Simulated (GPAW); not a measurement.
# The band structure of CaCl₂

A single layer of CaCl₂ with a hexagonal cell, 2.8 Å from its lowest to its highest nuclei, with a = 4.131 Å in the plane. The plot shows bands computed with PBE in GPAW (a plane-wave cutoff of 450 eV). Dots are the computed points. Zero is the top of the valence band.

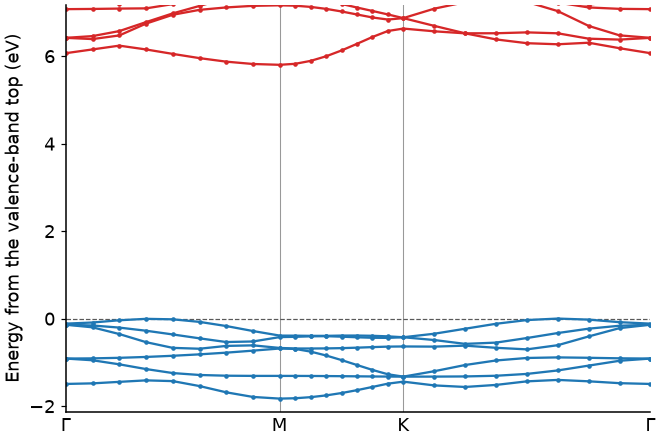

## Questions

1. Where on the path is the highest filled state?
2. Where is the bottom of the conduction band?
3. Is the gap on this path direct, and how large is it?

## Answers

1. Between Γ and K (about 37 % of the way from Γ). Another maximum, between Γ and M (about 37 % of the way from Γ), lies only 6 meV lower.
2. At M.
3. Indirect, 5.80 eV; the smallest vertical gap is 6.03 eV.

Gaps from PBE tend to fall short of measured ones, often by a third or more.

Measured cost of this study's runs, whether or not they are used above (GPAW, PBE, CaCl2, 3 atoms, cutoff 450 eV), all on 8 MPI ranks of Arm Neoverse V2, shared host:

| run | k-mesh | wall time |
| --- | --- | --- |
| SCF | 9×9×1 | 8.3 s |
| bands | – | 13 s |

Each time is that of one step. Some steps read the files of earlier runs, which need not all be listed here.
